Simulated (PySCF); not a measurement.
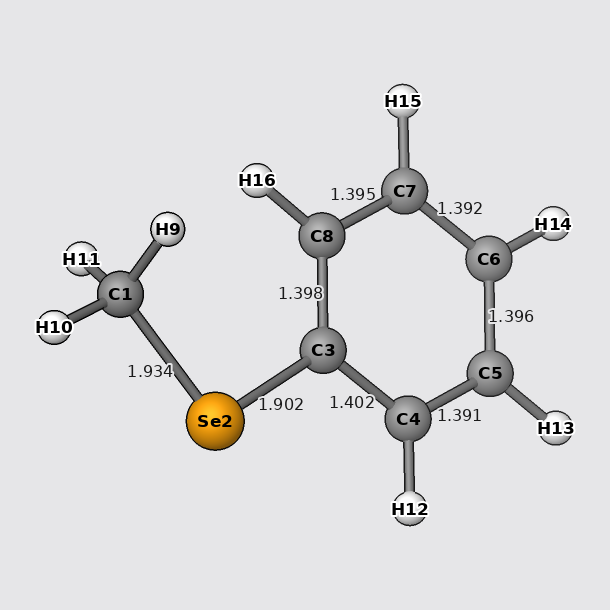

Bond lengths are marked in Å; every bond is drawn as one stick. The geometry was computed by an optimisation with PBE0-D3(BJ)/def2-SVP. No frequency run is at hand to confirm it as a minimum.

Which of the marked bonds are single, double, triple or aromatic?

C1–Se2 single; Se2–C3 single; C3–C4 aromatic; C3–C8 aromatic; C4–C5 aromatic; C5–C6 aromatic; C6–C7 aromatic; C7–C8 aromatic.

Give the structure as SMILES.

C[Se]c1ccccc1

Time and hardware: the PBE0-D3(BJ)/def2-SVP geometry optimisation behind this (16 atoms in its input) needed 99 s (wall time) on one thread (processor not recorded).
